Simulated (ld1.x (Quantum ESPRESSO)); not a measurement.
# An ultrasoft potential for lead, from input to tests

Aim: build the potential from the settings below, then test how well it stands in for the atom: other configurations, scattering, ghost states and the plane-wave cutoff that it needs.

Program: ld1.x (Quantum ESPRESSO) 7.5. Reference atom: PBE, scalar-relativistic, spherical and spin-unpolarised. All values are calculated.

## 1. The atom and the settings

The settings as typed:

- element: lead (Pb, Z = 82)
- type: ultrasoft
- frozen core: [Kr] 4d10 4f14 5s2
- valence charge: 20
- reference configuration: 5p6 5d10 6s2 6p2
- partial waves: 6s (bound): rcut 1.60, rcutus 2.10 bohr; 6s channel at 1.35 Ry: rcut 1.60, rcutus 2.10 bohr; 5p (bound): rcut 1.40, rcutus 1.55 bohr; 6p (bound): rcut 1.40, rcutus 1.55 bohr; 5d (bound): rcut 1.35, rcutus 1.55 bohr; 5d channel at -1.2 Ry: rcut 1.35, rcutus 1.55 bohr
- local potential: all-electron potential smoothed inside 1.20 bohr (lloc = -1)
- core correction: not asked for
- augmentation charge: PSQ, inside the norm-conserving radii

An earlier all-electron run gives the scale for the radii.

All-electron outer shells of the reference configuration (PBE, scalar-relativistic, ld1.x):

| shell | level (eV) | outermost node (bohr) | outermost maximum (bohr) |
| --- | --- | --- | --- |
| 5s | -144.16 | 0.45 | 0.79 |
| 4f | -132.89 | – | 0.35 |
| 5p | -85.83 | 0.49 | 0.88 |
| 5d | -21.18 | 0.52 | 1.07 |
| 6s | -12.04 | 1.01 | 1.95 |
| 6p | -3.50 | 1.18 | 2.67 |

## 2. The generation run

Pb.in reads:

```
 &input
   title='Pb', zed=82., rel=1, dft='PBE', iswitch=3,
   config='[Xe] 4f14 5d10 6s2 6p2',
   nld=3, rlderiv=2.30, eminld=-8.0, emaxld=5.0, deld=0.04
 /
 &inputp
   pseudotype=3, tm=.true., lloc=-1, rcloc=1.20,
   nlcc=.false.,
   which_augfun='PSQ', rmatch_augfun_nc=.true.,
   file_pseudopw='Pb.UPF', file_wfcaegen='ae.wfc', file_wfcncgen='nc.wfc', file_beta='beta', file_chi='chi', file_wfcusgen='us.wfc'
 /
6
6S  1  0   2.00   0.00  1.60  2.10  0.0
6S  1  0   0.00   1.35  1.60  2.10  0.0
5P  2  1   6.00   0.00  1.40  1.55  0.0
6P  3  1   2.00   0.00  1.40  1.55  0.0
5D  3  2  10.00   0.00  1.35  1.55  0.0
5D  3  2   0.00  -1.20  1.35  1.55  0.0
 &test
   configts(1)='5p6 5d10 6s2 6p2'
 /
```

Started as:

```sh
ld1.x < Pb.in > Pb.out
```

The output, Pb.out (without the banner and most projector matrices):

```text
     Program LD1 v.7.5
     --------------------------- All-electron run ----------------------------

     Pb
     scalar relativistic calculation

     atomic number is 82.00
     dft =PBE   lsd =0 sic =0 latt =0  beta=0.20 tr2=1.0E-14
     Exchange-correlation= PBE
                           (   1   4   3   4   0   0   0)
     mesh =1281 r(mesh) =  98.81810 a.u. xmin = -7.00 dx = 0.01250
     1 Ry =  13.60569312 eV, c = 137.03599908

     n l     nl                  e(Ry)          e(Ha)          e(eV)
     1 0     1S 1( 2.00)     -6478.0679     -3239.0339    -88138.6038
     2 0     2S 1( 2.00)     -1158.6573      -579.3286    -15764.3356
     2 1     2P 1( 6.00)      -993.6451      -496.8225    -13519.2297
     3 0     3S 1( 2.00)      -278.1385      -139.0693     -3784.2672
     3 1     3P 1( 6.00)      -230.8358      -115.4179     -3140.6813
     4 0     4S 1( 2.00)       -62.9731       -31.4865      -856.7923
     4 1     4P 1( 6.00)       -47.4752       -23.7376      -645.9325
     3 2     3D 1(10.00)      -182.6494       -91.3247     -2485.0723
     5 0     5S 1( 2.00)       -10.5956        -5.2978      -144.1611
     5 1     5P 1( 6.00)        -6.3087        -3.1544       -85.8346
     4 2     4D 1(10.00)       -29.5533       -14.7766      -402.0927
     4 3     4F 1(14.00)        -9.7674        -4.8837      -132.8923
     5 2     5D 1(10.00)        -1.5565        -0.7782       -21.1771
     6 0     6S 1( 2.00)        -0.8849        -0.4425       -12.0398
     6 1     6P 1( 2.00)        -0.2571        -0.1285        -3.4974

     final scf error:  3.7E-15 reached in  31 iterations

     Etot =  -41763.824751 Ry,  -20881.912375 Ha, -568225.783204 eV

     Ekin =   47222.243069 Ry,   23611.121535 Ha,  642491.347777 eV
     Encl = -104292.783425 Ry,  -52146.391713 Ha,-1418975.606225 eV
     Eh   =   16079.498780 Ry,    8039.749390 Ha,  218772.725967 eV
     Exc  =    -772.783175 Ry,    -386.391587 Ha,  -10514.250723 eV

     normalization and overlap integrals

     s(1S/1S) =  1.000000  <r> =   0.0160  <r2> =    0.0004  r(max) =   0.0099
     s(2S/2S) =  1.000000  <r> =   0.0676  <r2> =    0.0054  r(max) =   0.0575
     s(2P/2P) =  1.000000  <r> =   0.0614  <r2> =    0.0046  r(max) =   0.0476
     s(3S/3S) =  1.000000  <r> =   0.1745  <r2> =    0.0348  r(max) =   0.1601
     s(3P/3P) =  1.000000  <r> =   0.1765  <r2> =    0.0361  r(max) =   0.1622
     s(4S/4S) =  1.000000  <r> =   0.3842  <r2> =    0.1665  r(max) =   0.3609
     s(4P/4P) =  1.000000  <r> =   0.4100  <r2> =    0.1909  r(max) =   0.3842
     s(3D/3D) =  1.000000  <r> =   0.1599  <r2> =    0.0299  r(max) =   0.1311
     s(5S/5S) =  1.000000  <r> =   0.8534  <r2> =    0.8160  r(max) =   0.7932
     s(5P/5P) =  1.000000  <r> =   0.9771  <r2> =    1.0769  r(max) =   0.8766
     s(4D/4D) =  1.000000  <r> =   0.4310  <r2> =    0.2143  r(max) =   0.3890
     s(4F/4F) =  1.000000  <r> =   0.4539  <r2> =    0.2467  r(max) =   0.3520
     s(5D/5D) =  1.000000  <r> =   1.3050  <r2> =    1.9863  r(max) =   1.0707
     s(6S/6S) =  1.000000  <r> =   2.3105  <r2> =    6.0709  r(max) =   1.9509
     s(6P/6P) =  1.000000  <r> =   3.3779  <r2> =   13.3649  r(max) =   2.6665

     ------------------------ End of All-electron run ------------------------

     --------------------- Generating US pseudopotential ---------------------

      Generating local potential from pseudized AE potential:
      Matching radius rcloc =   1.2000

      Local pseudo, rcloc= 1.213 Estimated cut-off energy=    17.14 Ry
      Wfc-us  6S rcutus= 2.103  Estimated cut-off energy=    10.34 Ry
      Wfc-us  6S rcutus= 2.103  Estimated cut-off energy=    14.66 Ry
      Wfc-us  5P rcutus= 1.558  Estimated cut-off energy=    35.70 Ry
      Wfc-us  6P rcutus= 1.558  Estimated cut-off energy=    65.87 Ry
      Wfc-us  5D rcutus= 1.558  Estimated cut-off energy=    48.18 Ry
      Wfc-us  5D rcutus= 1.558  Estimated cut-off energy=    49.58 Ry

     Q pseudized with Bessel functions
     Expected ecutrho=     218.2328 due to l1=  2   l2=  2

     ------------------- End of pseudopotential generation -------------------

     [... the all-electron block is printed once more ...]


     Computing logarithmic derivative in   2.30954
     Computing logarithmic derivative in   2.30954
     Computing the partial wave expansion
     R is outside the sphere for l=    0 j= 0.00
     R is outside the sphere for l=    0 j= 0.00
     R is outside the sphere for l=    1 j= 0.00
     R is outside the sphere for l=    1 j= 0.00
     R is outside the sphere for l=    2 j= 0.00
     R is outside the sphere for l=    2 j= 0.00

     ---------------------- Testing the pseudopotential ----------------------

     Pb
     scalar relativistic calculation

     atomic number is 82.00   valence charge is 20.00
     dft =PBE   lsd =0 sic =0 latt =0  beta=0.20 tr2=1.0E-14
     mesh =1281 r(mesh) =  98.81810 xmin = -7.00 dx = 0.01250

     n l     nl             e AE (Ry)        e PS (Ry)    De AE-PS (Ry)
     2 1     5P   1( 6.00)       -6.30873       -6.30864       -0.00009
     3 2     5D   1(10.00)       -1.55649       -1.55641       -0.00007
     1 0     6S   1( 2.00)       -0.88491       -0.88487       -0.00005
     3 1     6P   1( 2.00)       -0.25706       -0.25705       -0.00000

     eps = 2.2E-15  iter =  9

     Etot =  -41763.824751 Ry,  -20881.912375 Ha, -568225.783204 eV
     Etotps =  -301.823049 Ry,    -150.911524 Ha,   -4106.511781 eV

     Ekin =     107.592407 Ry,      53.796204 Ha,    1463.869275 eV
     Encl =    -681.629739 Ry,    -340.814869 Ha,   -9274.045050 eV
     Ehrt =     254.228928 Ry,     127.114464 Ha,    3458.960781 eV
     Ecxc =     -26.696958 Ry,     -13.348479 Ha,    -363.230612 eV
     Epseu=      44.682312 Ry,      22.341156 Ha,     607.933825 eV

     ---------------------- End of pseudopotential test ----------------------
```

Run time: 2.1 s. Hardware: 1 thread of Neoverse-N1, shared host. This counts the later configuration tests of the new file too.

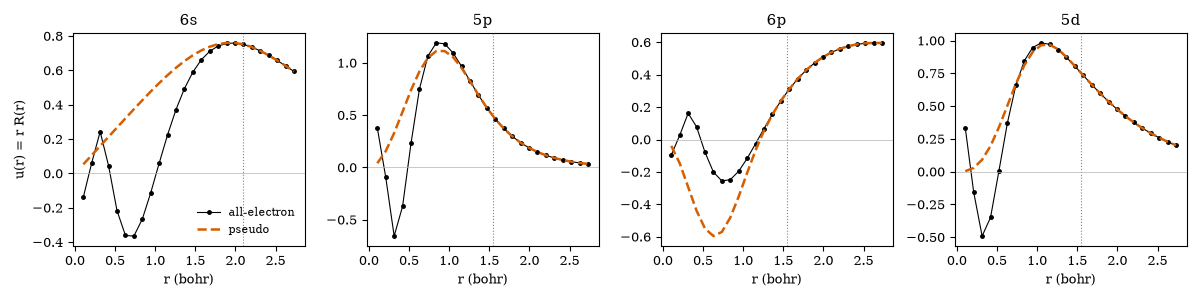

All-electron and pseudo partial waves (6s, 5p, 6p, 5d), with the matching radii dotted. The curves join 26 sampled radii, too few to resolve the innermost nodes.

## 3. Testing the new file in other configurations

Pb.test.in reads:

```
 &input
   title='Pb', zed=82., rel=1, dft='PBE', iswitch=2,
   config='[Xe] 4f14 5d10 6s2 6p2'
 /
 &test
   file_pseudo='Pb.UPF', nconf=8,
   configts(1)='5p6 5d10 6s2 6p2',
   configts(2)='5p6 5d10 6s2 6p1',
   configts(3)='5p6 5d10 6s2 6p0',
   configts(4)='5p6 5d10 6s1 6p0',
   configts(5)='5p6 5d10 6s1 6p2',
   configts(6)='5p6 5d10 6s0 6p4',
   configts(7)='5p6 5d10 6s2 6p2.3',
   configts(8)='5p6 5d9 6s2 6p2'
 /
```

Started as:

```sh
ld1.x < Pb.test.in > Pb.test.out
```

Pb.test.out, the pseudopotential blocks:

```text
     ---------------------- Testing the pseudopotential ----------------------

     Pb
     scalar relativistic calculation

     atomic number is 82.00   valence charge is 20.00
     dft =PBE   lsd =0 sic =0 latt =0  beta=0.20 tr2=1.0E-14
     mesh =1281 r(mesh) =  98.81810 xmin = -7.00 dx = 0.01250

     n l     nl             e AE (Ry)        e PS (Ry)    De AE-PS (Ry)
     2 1     5P   1( 6.00)       -6.30873       -6.30864       -0.00009
     3 2     5D   1(10.00)       -1.55649       -1.55641       -0.00007
     1 0     6S   1( 2.00)       -0.88491       -0.88487       -0.00005
     3 1     6P   1( 2.00)       -0.25706       -0.25705       -0.00000

     eps = 2.2E-15  iter =  9

     Etot =  -41763.824751 Ry,  -20881.912375 Ha, -568225.783202 eV
     Etotps =  -301.823049 Ry,    -150.911524 Ha,   -4106.511781 eV

     Ekin =     107.592407 Ry,      53.796204 Ha,    1463.869275 eV
     Encl =    -681.629739 Ry,    -340.814869 Ha,   -9274.045050 eV
     Ehrt =     254.228928 Ry,     127.114464 Ha,    3458.960781 eV
     Ecxc =     -26.696958 Ry,     -13.348479 Ha,    -363.230612 eV
     Epseu=      44.682312 Ry,      22.341156 Ha,     607.933825 eV

     ---------------------- End of pseudopotential test ----------------------

     ---------------------- Testing the pseudopotential ----------------------

     Pb
     [...]
     n l     nl             e AE (Ry)        e PS (Ry)    De AE-PS (Ry)
     2 1     5P   1( 6.00)       -6.87500       -6.87434       -0.00066
     3 2     5D   1(10.00)       -2.12059       -2.12320        0.00261
     1 0     6S   1( 2.00)       -1.41319       -1.41585        0.00266
     3 1     6P   1( 1.00)       -0.72442       -0.72039       -0.00403

     eps = 1.9E-15  iter = 18

     Etot =  -41763.341467 Ry,  -20881.670733 Ha, -568219.207784 eV
     Etotps =  -301.341124 Ry,    -150.670562 Ha,   -4099.954860 eV
     dEtot_ae =       0.483284 Ry
     dEtot_ps =       0.481925 Ry,   Delta E=       0.001360 Ry

     [...]
     ---------------------- End of pseudopotential test ----------------------

     ---------------------- Testing the pseudopotential ----------------------

     Pb
     [...]
     n l     nl             e AE (Ry)        e PS (Ry)    De AE-PS (Ry)
     2 1     5P   1( 6.00)       -7.54184       -7.53345       -0.00840  !
     3 2     5D   1(10.00)       -2.78165       -2.78182        0.00017
     1 0     6S   1( 2.00)       -2.01698       -2.01812        0.00113
     3 1     6P   1( 0.00)       -1.26226       -1.25115       -0.01112  !

     eps = 8.6E-15  iter = 12

     Etot =  -41762.353306 Ry,  -20881.176653 Ha, -568205.763176 eV
     Etotps =  -300.360008 Ry,    -150.180004 Ha,   -4086.606090 eV
     dEtot_ae =       1.471445 Ry
     dEtot_ps =       1.463041 Ry,   Delta E=       0.008403 Ry

     [...]
     ---------------------- End of pseudopotential test ----------------------

     ---------------------- Testing the pseudopotential ----------------------

     Pb
     [...]
     n l     nl             e AE (Ry)        e PS (Ry)    De AE-PS (Ry)
     2 1     5P   1( 6.00)       -8.41389       -8.40982       -0.00408
     3 2     5D   1(10.00)       -3.63340       -3.63418        0.00078
     1 0     6S   1( 1.00)       -2.75538       -2.75743        0.00204
     3 1     6P   1( 0.00)       -1.91770       -1.90311       -0.01459  !

     eps = 3.3E-16  iter = 14

     Etot =  -41759.971226 Ry,  -20879.985613 Ha, -568173.353323 eV
     Etotps =  -297.975463 Ry,    -148.987732 Ha,   -4054.162714 eV
     dEtot_ae =       3.853525 Ry
     dEtot_ps =       3.847585 Ry,   Delta E=       0.005940 Ry

     [...]
     ---------------------- End of pseudopotential test ----------------------
```

4 tests gave no usable energy difference (5p6 5d10 6s1 6p2; 5p6 5d10 6s0 6p4; 5p6 5d10 6s2 6p2.3; 5p6 5d9 6s2 6p2); the test run stopped with "negative rho".

The tests as a table, with energies relative to 5p6 5d10 6s2 6p2.

```tsv
valence configuration	charge	ΔE all-electron (eV)	error AE − PS (meV)
5p6 5d10 6s2 6p1	+1	6.575	+19
5p6 5d10 6s2 6p0	+2	20.020	+114
5p6 5d10 6s1 6p0	+3	52.430	+81
```

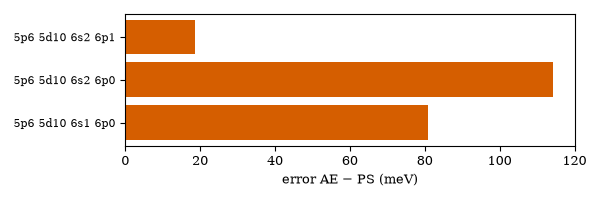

Error of the potential in each test configuration.

## 4. Does it scatter like the atom?

Taken from the files of the generation run. The phase is arctan(r·u′/u) with u = r·R, unwrapped, with energies in Ry. A pole is an energy at which the radial function vanishes at the test radius. The pseudo phase is shifted by a multiple of π to meet the all-electron one at the reference energy. Levels narrower than the energy grid can be missing from the poles. Left out: p, where the overlap operator is not positive , so their phases aren't trusted. The last column is the largest difference on the grid between −1 and +1 Ry.

| channel | radius (bohr) | reference (Ry) | poles AE | poles PS | window around the reference with phases within 0.05 rad (Ry) | largest difference near zero (rad) |
| --- | --- | --- | --- | --- | --- | --- |
| s | 2.31 | -0.88 | 1.54 | 1.54 | the whole range | 0.000 |
| d | 2.31 | -1.56 | -1.23 | -1.23 | the whole range | 0.001 |

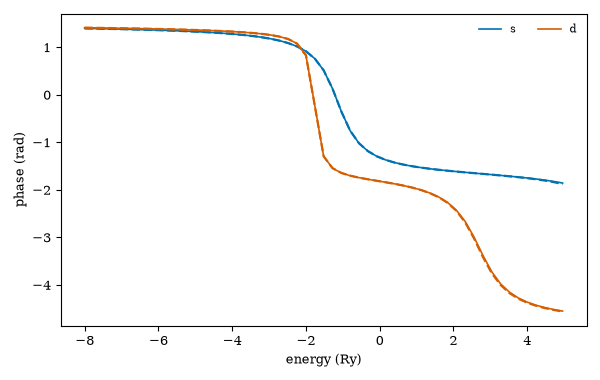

Phases by channel: all-electron solid, pseudo dashed.

## 5. Plane-wave convergence, by spherical Bessel functions

A separate test, outside the generator: the pseudo-atom's Hamiltonian at the reference potential is diagonalised in spherical Bessel functions j_l(qr) that vanish at 20 bohr, with q² up to the cutoff.

No cutoffs are read. The overlap operator is not positive in p (lowest eigenvalue -0.032), so the test is not defined there. Ghost test: ghost state, bound below the all-electron valence or empty levels of the same l: s at -532.2 eV (p not tested).

## 6. Outcome

| quantity | value |
| --- | --- |
| cutoffs | not determined |
| bound ghosts | s at -532.22 eV |
| largest test error (AE − PS) | +114 meV, for 5p6 5d10 6s2 6p0 (4 tests unsolved) |
| largest phase difference near zero energy, channels read | 0.001 rad |
| lowest eigenvalue of the overlap (Bessel basis) | -0.032 (p) |
| density cutoff estimated by the generator | 218 Ry |

What this shows: It has a bound ghost (s), a state that the atom doesn't have, and that rules the file out. The overlap operator is not positive definite in p, so a plane-wave run would break down once the basis is large enough. By total energies transferability is poor: the largest error is 114 meV on 20.0 eV, for 5p6 5d10 6s2 6p0. The test run broke off, so later configurations gave nothing; the verdict rests on few tests. No cutoffs are read. Near zero energy the phases of the channels with partial waves that could be evaluated agree within 0.001 rad. All of this concerns the isolated atom, not yet a solid.
